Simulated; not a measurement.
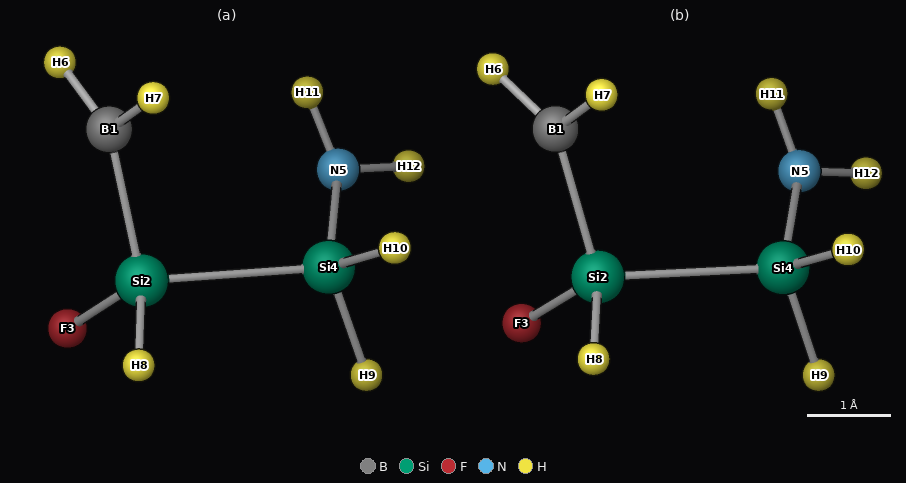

The structure of BSi₂NH₇F before (left) and after (right) a relaxation, at one scale.

Style: ball-and-stick. Shown at a tilt.

The start comes from PBE-D4/def2-SVP.

Method: RKS PBE0-D4/def2-TZVP. Settings: force threshold 0.005 eV/Å; at most 150 steps.

> What changed between the two?

After 12 accepted moves (13 points after the start) the energy has fallen by 0.076 eV. Largest force component: 1.2 eV/Å at the start, 0.004 eV/Å at the end. The line search rejected the trial step at point 9 of the run, counted from 0. H6 moves most after the best rigid fit: 0.30 Å. By element the largest moves are H 0.30 Å, N 0.10 Å, B 0.09 Å, F 0.07 Å, Si 0.07 Å. Among the contacts that change: Si2–F3 1.652 → 1.612 Å, Si4–N5 1.747 → 1.720 Å, Si2–Si4 2.383 → 2.361 Å, B1–H6 1.216 → 1.195 Å. Among the angles between lasting bonds that change: B1–Si2–Si4 102.3° → 107.6°, B1–Si2–H8 114.6° → 110.7°, Si2–Si4–N5 108.6° → 110.7°.

Time and hardware: the PBE0-D4/def2-TZVP relaxation behind this (12 atoms in its input) took 52 s on 4 threads of Arm Neoverse V1. Launch command: `dft run in.yaml --threads 4 --pin off --events-out ev --progress --plain --max-ram 10444MiB`. The host was shared with other jobs. The program was a development build.
